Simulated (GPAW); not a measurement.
# Eigenchannels: Ga chain with a Se atom on top of one atom

The transmission of a Ga chain with a Se atom on top of one atom is taken apart here into eigenchannels, independent ways through the junction (PBE in GPAW, DZP basis). They are numbered by size at each energy, so that one number can stand for different waves at different energies. The atoms stand where they were built, without relaxation. Both spins are treated alike.

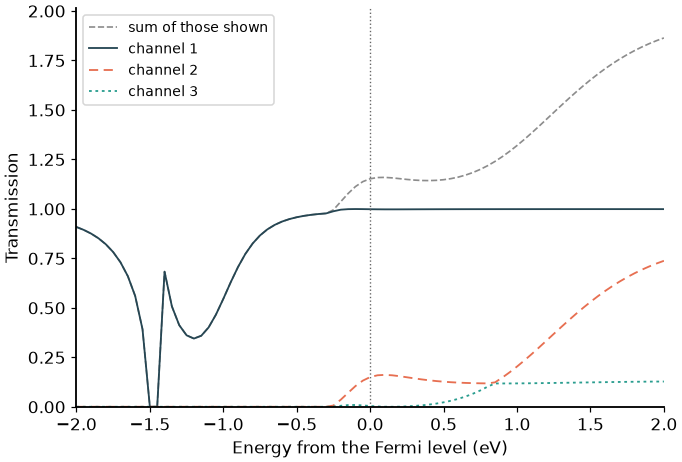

At the Fermi level channel 1, channel 2 and channel 3 pass 1.00, 0.15 and 0.00 of an electron wave for each spin; at low temperature one of them carries about 85 % of the current. In this window channel 2 passes more than a tenth only from −0.10 eV on. The leads are straight, evenly spaced chains, which a free chain of such atoms needn't be.

Values given without a source come from calculations.

The run (GPAW, transmission, PBE, LCAO, Ga11Se, 12 atoms, k-mesh 1×1×3, basis dzp, transverse mesh 1×1) took 45 s on 1 thread of Intel Xeon Platinum 8488C (Sapphire Rapids), shared host.
